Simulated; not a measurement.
# Relaxation around a Li interstitial in GaAs

A Li interstitial in GaAs, a crystal with space group F4̄3m: neutral, in a supercell of 55 atoms whose total spin moment was set to 1 μB. The atoms were relaxed with r²SCAN.

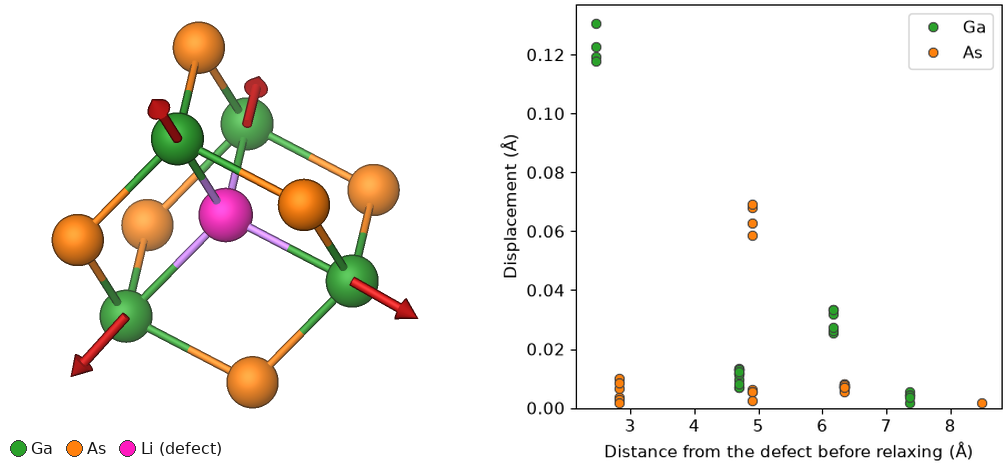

Left: the surroundings of the defect before relaxing, with arrows 11 times as long as the displacements. Right: how far each other atom moves.

The nearest neighbours of the Li atom are four Ga. Their distance from it grows from 2.45 to 2.58 Å on average. The largest displacement of another atom is 0.13 Å; beyond 6.0 Å, half the shortest distance between a defect and its periodic image, no atom moves by more than 0.04 Å.

The run (relaxation of atoms, r2SCAN, spin-polarised, LiGa27As27, 55 atoms, k-mesh 2×2×2, cutoff 500 eV) took 55 min on 4 threads of Arm Neoverse V1, shared host.
